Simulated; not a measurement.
# TaCl3F2: molecular dynamics (part 1 of 5)

- system: TaCl3F2
- method: RKS PBE/def2-SVP

It belongs to a series of runs on one base structure; here: dynamics from the start.

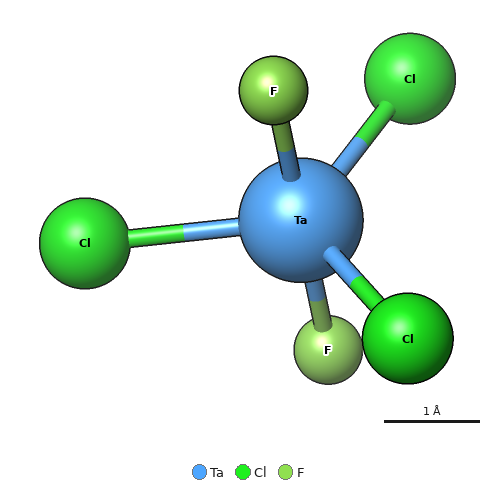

**Figure 1.** The structure as given in the input (ball-and-stick view, seen at a tilt). Sticks mark near contacts. Bond lengths as drawn: Cl–Ta 2.30 Å and F–Ta 1.90 Å.

### The input
```yaml
crystal:
  periodic: [false, false, false]
  atoms:
    - { symbol: Ta, position_ang: [1.9e-05, 0.0, 0.0] }
    - { symbol: Cl, position_ang: [2.300336, 0.0, 0.0] }
    - { symbol: F, position_ang: [0.000114, 0.0, 1.898334] }
    - { symbol: F, position_ang: [0.000114, 0.0, -1.898334] }
    - { symbol: Cl, position_ang: [-1.150292, 1.992046, 0.0] }
    - { symbol: Cl, position_ang: [-1.150292, -1.992046, 0.0] }
basis:
  gaussian: { orbitals: def2-SVP }
hamiltonian:
  xc: pbe
md:
  timestep: 2.0
  n_steps: 150
  ensemble: nvt_langevin
  temperature: 400.0
  initial_velocities: maxwell_boltzmann
  seed: 428508
  friction: 0.001
```

Hardware: 2 threads of Arm Neoverse V1, 24 GiB of memory available, shared host.

Launch command:
```bash
dft run input.yaml --threads 2 --pin off --max-ram 3072MiB --backend cpu --events-out ev --progress --plain --runs-dir out
```

### Output
```
Engine: dft, aarch64-unknown-linux-gnu
Functional definition: PBE
  parameter kappa = 0.804
  parameter beta = 0.06672455060314922
  exchange = pbe_x(kappa = kappa, mu = beta*pi^2/3)
  correlation = pbe_c(beta = beta)
1185 factors; their error is unknown
mean field evaluation 1: about -44522.1874 eV, gradient 5.2e1 eV
mean field evaluation 2: about -44400.8647 eV, gradient 2.6e2 eV
mean field evaluation 4: about -44526.8322 eV, gradient 7.0e0 eV
mean field evaluation 8: about -44526.9406 eV, gradient 2.4e-1 eV
mean field evaluation 16: about -44526.8640 eV, gradient 4.9e-4 eV
mean field -44526.86401765 eV, -1636.3320712563 hartree, gradient 1.6e-5 eV, S^2 0.000000; 0 other end points of the search recorded, 0 dependent functions left out
the calculation of the forces begins
reference -44526.86408050 eV, -1636.3320735660 hartree; 41, 41 occupied and 73, 73 virtual orbitals, 1185 factors
md step     0: t =     0.00 fs  T =   333.3 K  F+E_penalty+E_count = -44526.86401765 eV  E_kin = 0.258520 eV  (30 SCF iters)
these checks for a lower state are left out or cut short: starts, cluster_reference, orbital_swaps, neighbouring_geometries, increment
1185 factors; their error is unknown
mean field -44526.85952746 eV, -1636.3319062449 hartree, gradient 4.6e-6 eV, S^2 0.000000; 0 other end points of the search recorded, 0 dependent functions left out
the calculation of the forces begins
reference -44526.85959033 eV, -1636.3319085553 hartree; 41, 41 occupied and 73, 73 virtual orbitals, 1185 factors
md step     1: t =     2.00 fs  T =   338.5 K  F+E_penalty+E_count = -44526.85952746 eV  E_kin = 0.262491 eV  (33 SCF iters)
[... from here on the SCF iterations and repeated set-up lines of each step are left out, up to the last step ...]
md step     2: t =     4.00 fs  T =   335.4 K  F+E_penalty+E_count = -44526.84660550 eV  E_kin = 0.260128 eV  (32 SCF iters)
md step     3: t =     6.00 fs  T =   334.4 K  F+E_penalty+E_count = -44526.82741071 eV  E_kin = 0.259362 eV  (32 SCF iters)
md step     4: t =     8.00 fs  T =   308.9 K  F+E_penalty+E_count = -44526.80480740 eV  E_kin = 0.239576 eV  (31 SCF iters)
md step     5: t =    10.00 fs  T =   281.8 K  F+E_penalty+E_count = -44526.78181225 eV  E_kin = 0.218541 eV  (32 SCF iters)
md step     6: t =    12.00 fs  T =   240.4 K  F+E_penalty+E_count = -44526.76136459 eV  E_kin = 0.186446 eV  (32 SCF iters)
md step     7: t =    14.00 fs  T =   226.0 K  F+E_penalty+E_count = -44526.74535876 eV  E_kin = 0.175255 eV  (31 SCF iters)
md step     8: t =    16.00 fs  T =   206.2 K  F+E_penalty+E_count = -44526.73500337 eV  E_kin = 0.159951 eV  (31 SCF iters)
md step     9: t =    18.00 fs  T =   204.9 K  F+E_penalty+E_count = -44526.72985049 eV  E_kin = 0.158936 eV  (32 SCF iters)
md step    10: t =    20.00 fs  T =   203.4 K  F+E_penalty+E_count = -44526.72824417 eV  E_kin = 0.157751 eV  (32 SCF iters)
md step    11: t =    22.00 fs  T =   221.9 K  F+E_penalty+E_count = -44526.72895294 eV  E_kin = 0.172129 eV  (32 SCF iters)
md step    12: t =    24.00 fs  T =   224.7 K  F+E_penalty+E_count = -44526.72921313 eV  E_kin = 0.174255 eV  (31 SCF iters)
md step    13: t =    26.00 fs  T =   226.4 K  F+E_penalty+E_count = -44526.72657125 eV  E_kin = 0.175560 eV  (31 SCF iters)
md step    14: t =    28.00 fs  T =   209.7 K  F+E_penalty+E_count = -44526.71905077 eV  E_kin = 0.162629 eV  (31 SCF iters)
md step    15: t =    30.00 fs  T =   183.1 K  F+E_penalty+E_count = -44526.70646533 eV  E_kin = 0.142031 eV  (31 SCF iters)
md step    16: t =    32.00 fs  T =   164.3 K  F+E_penalty+E_count = -44526.69038118 eV  E_kin = 0.127413 eV  (32 SCF iters)
md step    17: t =    34.00 fs  T =   152.0 K  F+E_penalty+E_count = -44526.67387723 eV  E_kin = 0.117891 eV  (32 SCF iters)
md step    18: t =    36.00 fs  T =   142.7 K  F+E_penalty+E_count = -44526.66089616 eV  E_kin = 0.110703 eV  (30 SCF iters)
md step    19: t =    38.00 fs  T =   141.3 K  F+E_penalty+E_count = -44526.65501549 eV  E_kin = 0.109612 eV  (31 SCF iters)
md step    20: t =    40.00 fs  T =   147.1 K  F+E_penalty+E_count = -44526.65717912 eV  E_kin = 0.114109 eV  (31 SCF iters)
md step    21: t =    42.00 fs  T =   167.1 K  F+E_penalty+E_count = -44526.66460800 eV  E_kin = 0.129631 eV  (31 SCF iters)
md step    22: t =    44.00 fs  T =   189.3 K  F+E_penalty+E_count = -44526.67409775 eV  E_kin = 0.146777 eV  (32 SCF iters)
md step    23: t =    46.00 fs  T =   198.9 K  F+E_penalty+E_count = -44526.68158088 eV  E_kin = 0.154282 eV  (32 SCF iters)
md step    24: t =    48.00 fs  T =   204.7 K  F+E_penalty+E_count = -44526.68404503 eV  E_kin = 0.158776 eV  (32 SCF iters)
md step    25: t =    50.00 fs  T =   193.6 K  F+E_penalty+E_count = -44526.67968747 eV  E_kin = 0.150182 eV  (32 SCF iters)
md step    26: t =    52.00 fs  T =   173.5 K  F+E_penalty+E_count = -44526.66836157 eV  E_kin = 0.134575 eV  (32 SCF iters)
md step    27: t =    54.00 fs  T =   147.4 K  F+E_penalty+E_count = -44526.65244759 eV  E_kin = 0.114330 eV  (32 SCF iters)
md step    28: t =    56.00 fs  T =   127.2 K  F+E_penalty+E_count = -44526.63446797 eV  E_kin = 0.098683 eV  (32 SCF iters)
md step    29: t =    58.00 fs  T =   109.5 K  F+E_penalty+E_count = -44526.61676502 eV  E_kin = 0.084958 eV  (31 SCF iters)
md step    30: t =    60.00 fs  T =    89.7 K  F+E_penalty+E_count = -44526.60199324 eV  E_kin = 0.069592 eV  (31 SCF iters)
md step    31: t =    62.00 fs  T =    88.8 K  F+E_penalty+E_count = -44526.59116624 eV  E_kin = 0.068849 eV  (31 SCF iters)
md step    32: t =    64.00 fs  T =    84.7 K  F+E_penalty+E_count = -44526.58612552 eV  E_kin = 0.065663 eV  (33 SCF iters)
md step    33: t =    66.00 fs  T =    91.3 K  F+E_penalty+E_count = -44526.58749015 eV  E_kin = 0.070804 eV  (33 SCF iters)
md step    34: t =    68.00 fs  T =    98.5 K  F+E_penalty+E_count = -44526.59427284 eV  E_kin = 0.076413 eV  (33 SCF iters)
md step    35: t =    70.00 fs  T =   112.8 K  F+E_penalty+E_count = -44526.60599073 eV  E_kin = 0.087451 eV  (32 SCF iters)
md step    36: t =    72.00 fs  T =   137.0 K  F+E_penalty+E_count = -44526.62095196 eV  E_kin = 0.106234 eV  (31 SCF iters)
md step    37: t =    74.00 fs  T =   167.9 K  F+E_penalty+E_count = -44526.63807421 eV  E_kin = 0.130192 eV  (30 SCF iters)
md step    38: t =    76.00 fs  T =   196.7 K  F+E_penalty+E_count = -44526.65616237 eV  E_kin = 0.152546 eV  (32 SCF iters)
md step    39: t =    78.00 fs  T =   224.1 K  F+E_penalty+E_count = -44526.67303502 eV  E_kin = 0.173787 eV  (31 SCF iters)
md step    40: t =    80.00 fs  T =   234.4 K  F+E_penalty+E_count = -44526.68645996 eV  E_kin = 0.181812 eV  (31 SCF iters)
md step    41: t =    82.00 fs  T =   251.1 K  F+E_penalty+E_count = -44526.69736309 eV  E_kin = 0.194717 eV  (32 SCF iters)
md step    42: t =    84.00 fs  T =   253.1 K  F+E_penalty+E_count = -44526.70715805 eV  E_kin = 0.196301 eV  (32 SCF iters)
md step    43: t =    86.00 fs  T =   262.0 K  F+E_penalty+E_count = -44526.71775406 eV  E_kin = 0.203203 eV  (32 SCF iters)
md step    44: t =    88.00 fs  T =   267.9 K  F+E_penalty+E_count = -44526.73131994 eV  E_kin = 0.207753 eV  (31 SCF iters)
md step    45: t =    90.00 fs  T =   274.2 K  F+E_penalty+E_count = -44526.74685383 eV  E_kin = 0.212646 eV  (31 SCF iters)
md step    46: t =    92.00 fs  T =   305.9 K  F+E_penalty+E_count = -44526.76308640 eV  E_kin = 0.237217 eV  (31 SCF iters)
md step    47: t =    94.00 fs  T =   331.3 K  F+E_penalty+E_count = -44526.77878169 eV  E_kin = 0.256947 eV  (32 SCF iters)
md step    48: t =    96.00 fs  T =   341.9 K  F+E_penalty+E_count = -44526.79221924 eV  E_kin = 0.265153 eV  (32 SCF iters)
md step    49: t =    98.00 fs  T =   367.3 K  F+E_penalty+E_count = -44526.80142201 eV  E_kin = 0.284894 eV  (32 SCF iters)
md step    50: t =   100.00 fs  T =   367.9 K  F+E_penalty+E_count = -44526.80438407 eV  E_kin = 0.285319 eV  (31 SCF iters)
md step    51: t =   102.00 fs  T =   365.7 K  F+E_penalty+E_count = -44526.80035820 eV  E_kin = 0.283601 eV  (32 SCF iters)
md step    52: t =   104.00 fs  T =   357.0 K  F+E_penalty+E_count = -44526.79042423 eV  E_kin = 0.276884 eV  (32 SCF iters)
md step    53: t =   106.00 fs  T =   342.4 K  F+E_penalty+E_count = -44526.77501315 eV  E_kin = 0.265550 eV  (32 SCF iters)
md step    54: t =   108.00 fs  T =   311.0 K  F+E_penalty+E_count = -44526.75765262 eV  E_kin = 0.241232 eV  (31 SCF iters)
md step    55: t =   110.00 fs  T =   296.4 K  F+E_penalty+E_count = -44526.74338127 eV  E_kin = 0.229855 eV  (31 SCF iters)
md step    56: t =   112.00 fs  T =   296.7 K  F+E_penalty+E_count = -44526.73287417 eV  E_kin = 0.230094 eV  (31 SCF iters)
md step    57: t =   114.00 fs  T =   303.8 K  F+E_penalty+E_count = -44526.72646058 eV  E_kin = 0.235651 eV  (32 SCF iters)
md step    58: t =   116.00 fs  T =   287.9 K  F+E_penalty+E_count = -44526.72451331 eV  E_kin = 0.223284 eV  (32 SCF iters)
md step    59: t =   118.00 fs  T =   287.3 K  F+E_penalty+E_count = -44526.72668774 eV  E_kin = 0.222841 eV  (32 SCF iters)
md step    60: t =   120.00 fs  T =   298.0 K  F+E_penalty+E_count = -44526.73255694 eV  E_kin = 0.231134 eV  (32 SCF iters)
md step    61: t =   122.00 fs  T =   299.9 K  F+E_penalty+E_count = -44526.74013973 eV  E_kin = 0.232629 eV  (32 SCF iters)
md step    62: t =   124.00 fs  T =   304.7 K  F+E_penalty+E_count = -44526.74692118 eV  E_kin = 0.236321 eV  (32 SCF iters)
md step    63: t =   126.00 fs  T =   299.5 K  F+E_penalty+E_count = -44526.75151173 eV  E_kin = 0.232252 eV  (31 SCF iters)
md step    64: t =   128.00 fs  T =   308.0 K  F+E_penalty+E_count = -44526.75381100 eV  E_kin = 0.238901 eV  (31 SCF iters)
md step    65: t =   130.00 fs  T =   307.1 K  F+E_penalty+E_count = -44526.75256173 eV  E_kin = 0.238204 eV  (31 SCF iters)
md step    66: t =   132.00 fs  T =   311.0 K  F+E_penalty+E_count = -44526.74596824 eV  E_kin = 0.241166 eV  (31 SCF iters)
md step    67: t =   134.00 fs  T =   289.4 K  F+E_penalty+E_count = -44526.73486943 eV  E_kin = 0.224477 eV  (31 SCF iters)
md step    68: t =   136.00 fs  T =   275.4 K  F+E_penalty+E_count = -44526.72294917 eV  E_kin = 0.213587 eV  (32 SCF iters)
md step    69: t =   138.00 fs  T =   274.5 K  F+E_penalty+E_count = -44526.71330135 eV  E_kin = 0.212867 eV  (31 SCF iters)
md step    70: t =   140.00 fs  T =   264.0 K  F+E_penalty+E_count = -44526.70750501 eV  E_kin = 0.204756 eV  (32 SCF iters)
md step    71: t =   142.00 fs  T =   239.2 K  F+E_penalty+E_count = -44526.70568140 eV  E_kin = 0.185528 eV  (32 SCF iters)
md step    72: t =   144.00 fs  T =   238.8 K  F+E_penalty+E_count = -44526.70586323 eV  E_kin = 0.185196 eV  (32 SCF iters)
md step    73: t =   146.00 fs  T =   235.5 K  F+E_penalty+E_count = -44526.70564734 eV  E_kin = 0.182618 eV  (32 SCF iters)
md step    74: t =   148.00 fs  T =   224.5 K  F+E_penalty+E_count = -44526.70210854 eV  E_kin = 0.174112 eV  (32 SCF iters)
md step    75: t =   150.00 fs  T =   231.1 K  F+E_penalty+E_count = -44526.69347874 eV  E_kin = 0.179201 eV  (32 SCF iters)
md step    76: t =   152.00 fs  T =   210.4 K  F+E_penalty+E_count = -44526.67840078 eV  E_kin = 0.163158 eV  (32 SCF iters)
md step    77: t =   154.00 fs  T =   179.9 K  F+E_penalty+E_count = -44526.65843583 eV  E_kin = 0.139528 eV  (31 SCF iters)
md step    78: t =   156.00 fs  T =   149.1 K  F+E_penalty+E_count = -44526.63649133 eV  E_kin = 0.115674 eV  (30 SCF iters)
md step    79: t =   158.00 fs  T =   125.9 K  F+E_penalty+E_count = -44526.61453524 eV  E_kin = 0.097676 eV  (31 SCF iters)
md step    80: t =   160.00 fs  T =   106.6 K  F+E_penalty+E_count = -44526.59509168 eV  E_kin = 0.082656 eV  (32 SCF iters)
md step    81: t =   162.00 fs  T =    80.0 K  F+E_penalty+E_count = -44526.58076507 eV  E_kin = 0.062079 eV  (32 SCF iters)
md step    82: t =   164.00 fs  T =    69.7 K  F+E_penalty+E_count = -44526.57407346 eV  E_kin = 0.054029 eV  (32 SCF iters)
md step    83: t =   166.00 fs  T =    84.3 K  F+E_penalty+E_count = -44526.57482850 eV  E_kin = 0.065393 eV  (32 SCF iters)
md step    84: t =   168.00 fs  T =    98.9 K  F+E_penalty+E_count = -44526.58146846 eV  E_kin = 0.076690 eV  (33 SCF iters)
md step    85: t =   170.00 fs  T =   113.2 K  F+E_penalty+E_count = -44526.59477363 eV  E_kin = 0.087791 eV  (32 SCF iters)
md step    86: t =   172.00 fs  T =   135.1 K  F+E_penalty+E_count = -44526.61459480 eV  E_kin = 0.104756 eV  (32 SCF iters)
md step    87: t =   174.00 fs  T =   166.2 K  F+E_penalty+E_count = -44526.63851713 eV  E_kin = 0.128926 eV  (32 SCF iters)
md step    88: t =   176.00 fs  T =   188.0 K  F+E_penalty+E_count = -44526.66381932 eV  E_kin = 0.145826 eV  (32 SCF iters)
md step    89: t =   178.00 fs  T =   226.8 K  F+E_penalty+E_count = -44526.68844230 eV  E_kin = 0.175874 eV  (32 SCF iters)
md step    90: t =   180.00 fs  T =   246.9 K  F+E_penalty+E_count = -44526.70923743 eV  E_kin = 0.191480 eV  (32 SCF iters)
md step    91: t =   182.00 fs  T =   275.3 K  F+E_penalty+E_count = -44526.72422517 eV  E_kin = 0.213508 eV  (31 SCF iters)
md step    92: t =   184.00 fs  T =   287.1 K  F+E_penalty+E_count = -44526.73240221 eV  E_kin = 0.222678 eV  (31 SCF iters)
md step    93: t =   186.00 fs  T =   290.5 K  F+E_penalty+E_count = -44526.73376499 eV  E_kin = 0.225273 eV  (31 SCF iters)
md step    94: t =   188.00 fs  T =   295.7 K  F+E_penalty+E_count = -44526.73159028 eV  E_kin = 0.229361 eV  (31 SCF iters)
md step    95: t =   190.00 fs  T =   278.8 K  F+E_penalty+E_count = -44526.73127229 eV  E_kin = 0.216264 eV  (32 SCF iters)
md step    96: t =   192.00 fs  T =   278.9 K  F+E_penalty+E_count = -44526.73644328 eV  E_kin = 0.216324 eV  (32 SCF iters)
md step    97: t =   194.00 fs  T =   290.5 K  F+E_penalty+E_count = -44526.74813758 eV  E_kin = 0.225325 eV  (30 SCF iters)
md step    98: t =   196.00 fs  T =   321.9 K  F+E_penalty+E_count = -44526.76436192 eV  E_kin = 0.249687 eV  (32 SCF iters)
md step    99: t =   198.00 fs  T =   322.9 K  F+E_penalty+E_count = -44526.78000617 eV  E_kin = 0.250429 eV  (32 SCF iters)
md step   100: t =   200.00 fs  T =   320.1 K  F+E_penalty+E_count = -44526.79202580 eV  E_kin = 0.248291 eV  (32 SCF iters)
md step   101: t =   202.00 fs  T =   325.9 K  F+E_penalty+E_count = -44526.79888928 eV  E_kin = 0.252789 eV  (32 SCF iters)
md step   102: t =   204.00 fs  T =   330.3 K  F+E_penalty+E_count = -44526.79893706 eV  E_kin = 0.256143 eV  (32 SCF iters)
md step   103: t =   206.00 fs  T =   312.1 K  F+E_penalty+E_count = -44526.79137457 eV  E_kin = 0.242075 eV  (32 SCF iters)
md step   104: t =   208.00 fs  T =   296.9 K  F+E_penalty+E_count = -44526.77851104 eV  E_kin = 0.230258 eV  (32 SCF iters)
md step   105: t =   210.00 fs  T =   277.9 K  F+E_penalty+E_count = -44526.76298129 eV  E_kin = 0.215566 eV  (32 SCF iters)
md step   106: t =   212.00 fs  T =   255.6 K  F+E_penalty+E_count = -44526.74697263 eV  E_kin = 0.198271 eV  (31 SCF iters)
md step   107: t =   214.00 fs  T =   222.8 K  F+E_penalty+E_count = -44526.73375190 eV  E_kin = 0.172803 eV  (33 SCF iters)
md step   108: t =   216.00 fs  T =   204.1 K  F+E_penalty+E_count = -44526.72570174 eV  E_kin = 0.158285 eV  (31 SCF iters)
md step   109: t =   218.00 fs  T =   188.9 K  F+E_penalty+E_count = -44526.72381957 eV  E_kin = 0.146541 eV  (31 SCF iters)
md step   110: t =   220.00 fs  T =   192.4 K  F+E_penalty+E_count = -44526.72846890 eV  E_kin = 0.149222 eV  (31 SCF iters)
md step   111: t =   222.00 fs  T =   205.1 K  F+E_penalty+E_count = -44526.73785407 eV  E_kin = 0.159091 eV  (31 SCF iters)
md step   112: t =   224.00 fs  T =   229.4 K  F+E_penalty+E_count = -44526.75115931 eV  E_kin = 0.177944 eV  (31 SCF iters)
md step   113: t =   226.00 fs  T =   251.4 K  F+E_penalty+E_count = -44526.76620217 eV  E_kin = 0.194959 eV  (32 SCF iters)
md step   114: t =   228.00 fs  T =   247.6 K  F+E_penalty+E_count = -44526.77864380 eV  E_kin = 0.192044 eV  (32 SCF iters)
md step   115: t =   230.00 fs  T =   237.9 K  F+E_penalty+E_count = -44526.78595371 eV  E_kin = 0.184505 eV  (31 SCF iters)
md step   116: t =   232.00 fs  T =   245.4 K  F+E_penalty+E_count = -44526.78684062 eV  E_kin = 0.190285 eV  (30 SCF iters)
md step   117: t =   234.00 fs  T =   244.0 K  F+E_penalty+E_count = -44526.78128837 eV  E_kin = 0.189268 eV  (31 SCF iters)
md step   118: t =   236.00 fs  T =   229.3 K  F+E_penalty+E_count = -44526.77068352 eV  E_kin = 0.177875 eV  (32 SCF iters)
md step   119: t =   238.00 fs  T =   213.5 K  F+E_penalty+E_count = -44526.75779627 eV  E_kin = 0.165611 eV  (32 SCF iters)
md step   120: t =   240.00 fs  T =   207.6 K  F+E_penalty+E_count = -44526.74488990 eV  E_kin = 0.161028 eV  (32 SCF iters)
md step   121: t =   242.00 fs  T =   203.7 K  F+E_penalty+E_count = -44526.73339522 eV  E_kin = 0.157951 eV  (32 SCF iters)
md step   122: t =   244.00 fs  T =   188.3 K  F+E_penalty+E_count = -44526.72544165 eV  E_kin = 0.146045 eV  (32 SCF iters)
md step   123: t =   246.00 fs  T =   185.8 K  F+E_penalty+E_count = -44526.72092224 eV  E_kin = 0.144069 eV  (31 SCF iters)
md step   124: t =   248.00 fs  T =   178.0 K  F+E_penalty+E_count = -44526.71825873 eV  E_kin = 0.138044 eV  (31 SCF iters)
md step   125: t =   250.00 fs  T =   173.9 K  F+E_penalty+E_count = -44526.71633528 eV  E_kin = 0.134868 eV  (31 SCF iters)
md step   126: t =   252.00 fs  T =   163.0 K  F+E_penalty+E_count = -44526.71360583 eV  E_kin = 0.126424 eV  (31 SCF iters)
md step   127: t =   254.00 fs  T =   172.6 K  F+E_penalty+E_count = -44526.70887512 eV  E_kin = 0.133860 eV  (31 SCF iters)
md step   128: t =   256.00 fs  T =   169.3 K  F+E_penalty+E_count = -44526.70140460 eV  E_kin = 0.131299 eV  (31 SCF iters)
md step   129: t =   258.00 fs  T =   151.7 K  F+E_penalty+E_count = -44526.69168652 eV  E_kin = 0.117680 eV  (31 SCF iters)
md step   130: t =   260.00 fs  T =   127.9 K  F+E_penalty+E_count = -44526.68099426 eV  E_kin = 0.099232 eV  (31 SCF iters)
md step   131: t =   262.00 fs  T =   108.9 K  F+E_penalty+E_count = -44526.67105572 eV  E_kin = 0.084450 eV  (32 SCF iters)
md step   132: t =   264.00 fs  T =   105.2 K  F+E_penalty+E_count = -44526.66250940 eV  E_kin = 0.081601 eV  (32 SCF iters)
md step   133: t =   266.00 fs  T =   107.4 K  F+E_penalty+E_count = -44526.65662572 eV  E_kin = 0.083304 eV  (31 SCF iters)
md step   134: t =   268.00 fs  T =   107.1 K  F+E_penalty+E_count = -44526.65473081 eV  E_kin = 0.083025 eV  (32 SCF iters)
md step   135: t =   270.00 fs  T =    93.6 K  F+E_penalty+E_count = -44526.65667510 eV  E_kin = 0.072574 eV  (31 SCF iters)
md step   136: t =   272.00 fs  T =    99.9 K  F+E_penalty+E_count = -44526.66266707 eV  E_kin = 0.077510 eV  (32 SCF iters)
md step   137: t =   274.00 fs  T =   118.8 K  F+E_penalty+E_count = -44526.67242206 eV  E_kin = 0.092147 eV  (32 SCF iters)
md step   138: t =   276.00 fs  T =   129.4 K  F+E_penalty+E_count = -44526.68433831 eV  E_kin = 0.100383 eV  (33 SCF iters)
md step   139: t =   278.00 fs  T =   143.5 K  F+E_penalty+E_count = -44526.69633225 eV  E_kin = 0.111328 eV  (32 SCF iters)
md step   140: t =   280.00 fs  T =   156.7 K  F+E_penalty+E_count = -44526.70657150 eV  E_kin = 0.121528 eV  (32 SCF iters)
md step   141: t =   282.00 fs  T =   167.7 K  F+E_penalty+E_count = -44526.71391219 eV  E_kin = 0.130035 eV  (32 SCF iters)
md step   142: t =   284.00 fs  T =   160.2 K  F+E_penalty+E_count = -44526.71699234 eV  E_kin = 0.124262 eV  (32 SCF iters)
md step   143: t =   286.00 fs  T =   167.3 K  F+E_penalty+E_count = -44526.71554103 eV  E_kin = 0.129756 eV  (32 SCF iters)
md step   144: t =   288.00 fs  T =   164.9 K  F+E_penalty+E_count = -44526.70908149 eV  E_kin = 0.127875 eV  (32 SCF iters)
md step   145: t =   290.00 fs  T =   142.8 K  F+E_penalty+E_count = -44526.69798677 eV  E_kin = 0.110787 eV  (32 SCF iters)
md step   146: t =   292.00 fs  T =   129.3 K  F+E_penalty+E_count = -44526.68511043 eV  E_kin = 0.100261 eV  (32 SCF iters)
md step   147: t =   294.00 fs  T =   115.3 K  F+E_penalty+E_count = -44526.67349634 eV  E_kin = 0.089440 eV  (32 SCF iters)
md step   148: t =   296.00 fs  T =    96.9 K  F+E_penalty+E_count = -44526.66711415 eV  E_kin = 0.075138 eV  (33 SCF iters)
md step   149: t =   298.00 fs  T =    99.1 K  F+E_penalty+E_count = -44526.66848444 eV  E_kin = 0.076838 eV  (32 SCF iters)
these checks for a lower state are left out or cut short: starts, cluster_reference, orbital_swaps, neighbouring_geometries, increment
1185 factors; their error is unknown
mean field evaluation 1216: about -44526.6779 eV, gradient 1.5e-5 eV
mean field -44526.67789873 eV, -1636.3252315121 hartree, gradient 1.5e-5 eV, S^2 0.000000; 0 other end points of the search recorded, 0 dependent functions left out
the calculation of the forces begins
reference -44526.67796083 eV, -1636.3252337941 hartree; 41, 41 occupied and 73, 73 virtual orbitals, 1185 factors
1185 factors; their error is unknown
mean field -44526.67789873 eV, -1636.3252315121 hartree, gradient 1.4e-5 eV, S^2 0.000000; 1 other end points of the search recorded, 0 dependent functions left out
the calculation of the forces begins
reference -44526.67796083 eV, -1636.3252337941 hartree; 41, 41 occupied and 73, 73 virtual orbitals, 1185 factors
md step   150: t =   300.00 fs  T =   115.5 K  F+E_penalty+E_count = -44526.67789873 eV  E_kin = 0.089542 eV  (30 SCF iters)
```

Run time: the PBE/def2-SVP dynamics run behind this (6 atoms in its input) took 7.6 min of wall time on 2 threads of Arm Neoverse V1. The machine was shared, and the program was a development build.
